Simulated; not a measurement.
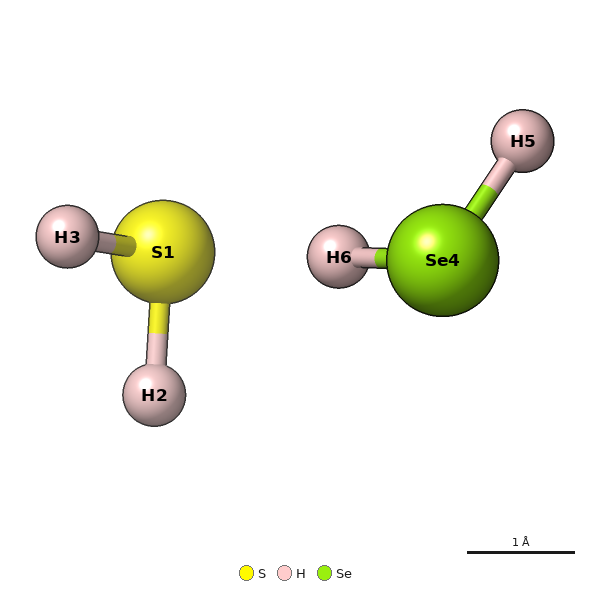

Figure made from data computed with an electronic-structure code.

Geometry: a pair of rigid molecules at a changed separation.

List the bonds and their lengths.

| bond | length (Å) | order |
| --- | --- | --- |
| S1–H2 | 1.342 | single |
| S1–H3 | 1.342 | single |
| Se4–H5 | 1.467 | single |
| Se4–H6 | 1.473 | single |

The PBE-D4/def2-TZVPPD run behind this (6 atoms in its input) took 1.6 s (wall time) on 2 threads of Arm Neoverse V1. The host was shared, and the program was a development build.
